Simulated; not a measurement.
## Single-point calculation, with input and output: BH₃

System: BH₃.
Method: PBE/def2-TZVPP, RKS.

The geometry was optimised with B3LYP/def2-SVP.

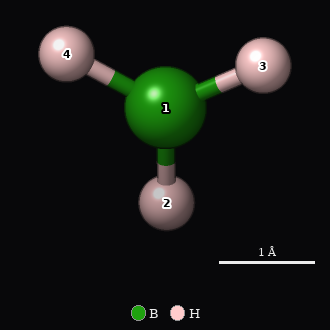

The structure (ball-and-stick view, seen at a tilt; atoms are numbered from 1 in the order of the input).

**Results in brief**

| quantity | value |
| --- | --- |
| outcome | converged |
| total energy | −26.552882 hartree |
| basis functions | 73 |
| SCF solution under orbital rotations | stable |
| hardware | 1 thread of Arm Neoverse V2, 24 GiB of memory available, shared host |
| peak memory | 0.086 GiB |

**Input file**
```yaml
crystal:
  periodic: [false, false, false]
  atoms:
    - {symbol: B, position_ang: [-0.249425, 0.324677, -0.995498]}
    - {symbol: H, position_ang: [-0.053119, -0.785259, -1.419962]}
    - {symbol: H, position_ang: [-1.345066, 0.634059, -0.602413]}
    - {symbol: H, position_ang: [0.649910, 1.125223, -0.964126]}
basis:
  gaussian:
    orbitals: def2-TZVPP
hamiltonian:
  xc: pbe
```

Launched with:
```bash
dft run molecule.yaml --threads 1 --pin off --max-ram 3480MiB --events-out events.jsonl --progress --plain --runs-dir runs
```

**What the program printed**
```
Functional definition: PBE
  name "PBE"
  parameter kappa = 0.804
  parameter beta = 0.06672455060314922
  exchange = pbe_x(kappa = kappa, mu = beta*pi^2/3)
  correlation = pbe_c(beta = beta)
346 factors; their error is unknown
mean field evaluation 1: about -721.0832 eV, gradient 2.0e1 eV
mean field evaluation 2: about -721.5108 eV, gradient 1.7e1 eV
mean field evaluation 4: about -722.5496 eV, gradient 1.1e-1 eV
mean field evaluation 8: about -722.5406 eV, gradient 3.3e-1 eV
mean field -722.54069235 eV, -26.5528806882 hartree, gradient 4.6e-6 eV, S^2 0.000000; 0 other end points of the search recorded, 0 dependent functions left out
reference -722.54072653 eV, -26.5528819443 hartree; 4, 4 occupied and 69, 69 virtual orbitals, 346 factors
Total energy: -722.54072653 eV, -26.5528819443 hartree
```

Cost: the run behind this (4 atoms in its input) took 0.36 s of wall time on one thread of Arm Neoverse V2. The machine was shared with other jobs. The program was a development build.
